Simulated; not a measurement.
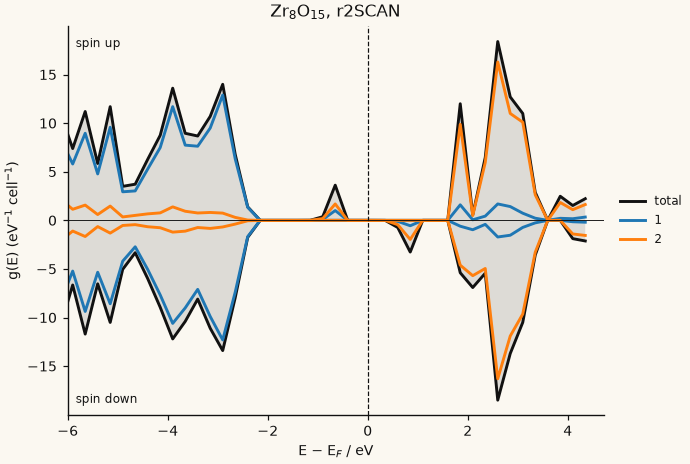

Density of states. Energies are counted from the Fermi level. The partial curves are projected on Löwdin-orthogonalised atomic shells. Spin-down states are drawn negative.

Calculation on Zr$_{8}$O$_{15}$ (defect cell), 23 atoms in the cell, cell charge +1 e.

DFT with r2SCAN, PAW plane waves, spin-polarised, 3×3×3 k mesh, 500 eV cutoff, Fermi-Dirac smearing of 0.098 eV.

> Assign each number in the legend. The candidates: O 2p, Zr 4d.

1 is O 2p; 2 is Zr 4d.

> Is the cell magnetic? Give the net moment.

The two spin channels differ: the cell has a net moment of 1.0 μB, with spin up in the majority.

The atoms aren't at rest in this cell (largest force 2.0 eV/Å), so the relaxed material can differ. The cell carries a charge of +1 e on a uniform background.

Time and hardware: the run behind this (23 atoms in its input) took 89 s (wall time) on 4 threads (processor not recorded). The program was a development build.
